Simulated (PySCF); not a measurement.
# C2H8OSi (SMILES CO[SiH2]C): what the fields show

Input file:

```
{"job": {"xc": "PBE0", "basis": "pcSseg-1", "kind": "nmr", "pop": true}, "charge": 0, "multiplicity": 1}
C     -2.094261    -0.488550    -0.094790
O     -0.775097    -0.369545    -0.539606
Si     0.350416     0.651561     0.146851
C      1.938726     0.442033    -0.801471
H     -2.608274    -1.249291    -0.702714
H     -2.655135     0.460228    -0.193389
H     -2.151342    -0.806697     0.963717
H     -0.137958     2.068361     0.080523
H      0.533875     0.303868     1.594425
H      1.799042     0.716708    -1.858155
H      2.729510     1.081523    -0.379011
H      2.279742    -0.603602    -0.759022
```

Run with:

```sh
OMP_NUM_THREADS=1 python ens_run.py task.json out
```

Geometry: PBE0-D3(BJ)/def2-SVP.

All numbers below come from PySCF 2.14.0, PBE0/pcSseg-1, SCF density, gas phase, non-relativistic.

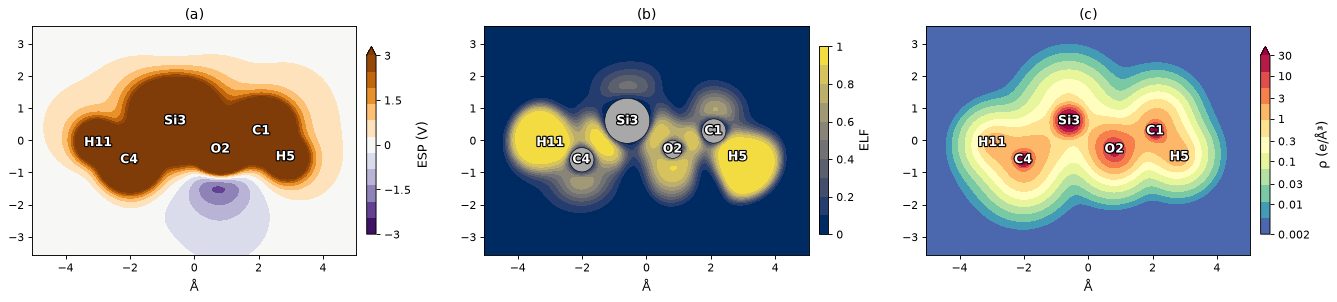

Figure 1. (a) electrostatic potential; (b) ELF; (c) electron density on the plane of atoms C1, O2 and Si3. Grey discs cover the atomic cores in the ELF map.

Read the bonding off the picture.

- The section cuts through C, O, Si and H sites.
- C–O (1.40 Å): the density is about 2.1 e/Å³ at the midpoint, with its minimum of 1.8 e/Å³ about 0.5 Å from C; the ELF peaks at about 0.90 between the atoms, as expected for a shared but strongly polarised pair.
- Si–O (1.67 Å): ρ is about 1.1 e/Å³ halfway; the ELF peaks at about 0.85 between the atoms (a polar covalent bond).
- C–Si (1.86 Å): the density is about 0.98 e/Å³ at the midpoint; the ELF peaks at about 0.95 between the atoms, as expected for localised, covalent bonding.
- C–H (1.10 Å): the density is about 2 e/Å³ at the midpoint; the ELF climbs to about 1 towards the hydrogen, as it does in any bond to H; an ordinary covalent bond to hydrogen.
- The ELF also peaks beside O2, away from the bonds: lone-pair regions.
- In this plane, outside the dense part of the molecule, the potential is most negative (−2.0 V) near O2.

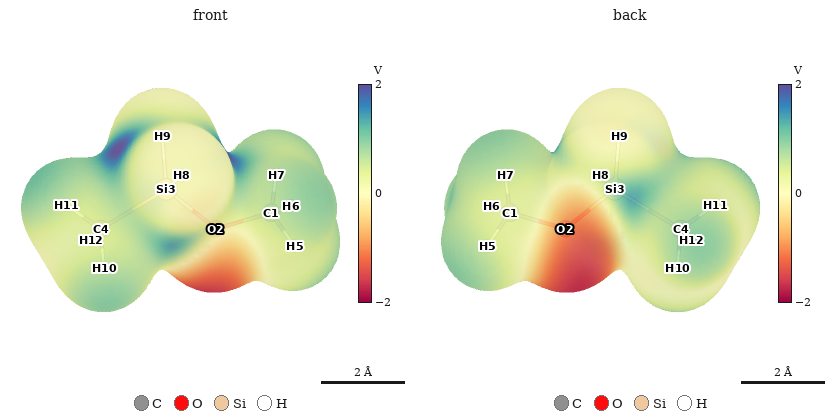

Figure 2. The molecular electrostatic potential painted on the density surface at 0.004 e/bohr³, seen from the front and from behind; red is negative and blue positive.

Which sites attract a positive test charge, and which a negative one?

A positive charge is drawn to the negative regions and a negative charge to the positive ones. The most negative region (about −1.7 V) lies over O2, the most positive (about +1.9 V) over Si3. O2 is a likely acceptor of a hydrogen bond.

How polar is the molecule by this calculation?

Its dipole moment is 0.44 D.

The PBE0/pcSseg-1 NMR shielding run behind this (12 atoms in its input) needed 7.1 s on one thread of AMD EPYC 9R45, with a peak memory of 0.57 GiB. The host was shared, so the time is rough.
